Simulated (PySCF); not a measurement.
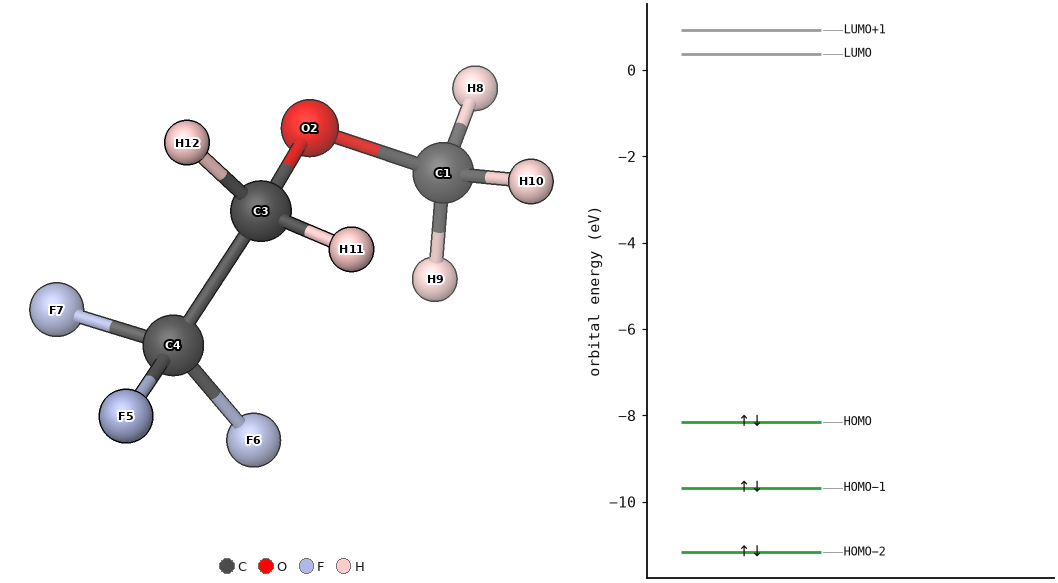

C₃H₅F₃O, SMILES COCC(F)(F)F. Kohn-Sham orbital energies near the frontier, PBE0/6-31+G(d) in PySCF 2.14.0, at a PBE0-D3(BJ)/def2-SVP geometry (no frequency check), isolated molecule; empty levels in grey, levels within 0.03 eV side by side.

Q: Where do the frontier orbitals lie?

A: HOMO at −8.16 eV, LUMO at 0.37 eV, 8.53 eV apart.

Q: How far below the HOMO does the next level lie?

A: 1.52 eV.

Q: List the levels with the atoms that carry most of them (a dash for levels above zero or within 0.03 eV of another, where shares mean little).

A:
```csv
orbital,energy (eV),Löwdin shares
LUMO+1,0.92,–
LUMO,0.37,–
HOMO,−8.16,"O2 61 %, C1 8 %, H9 7 %"
HOMO−1,−9.68,"O2 53 %, C1 14 %, C3 10 %"
HOMO−2,−11.17,"C3 23 %, C1 21 %, F7 15 %"
```

Note: one conformer of a flexible molecule; empty levels above zero depend strongly on the basis.

Time and hardware: the TDDFT PBE0/6-31+G* run behind this (12 atoms in its input) needed 33 s on one thread of Arm Neoverse N1, with a peak memory of 0.71 GiB. The host was shared with other jobs.
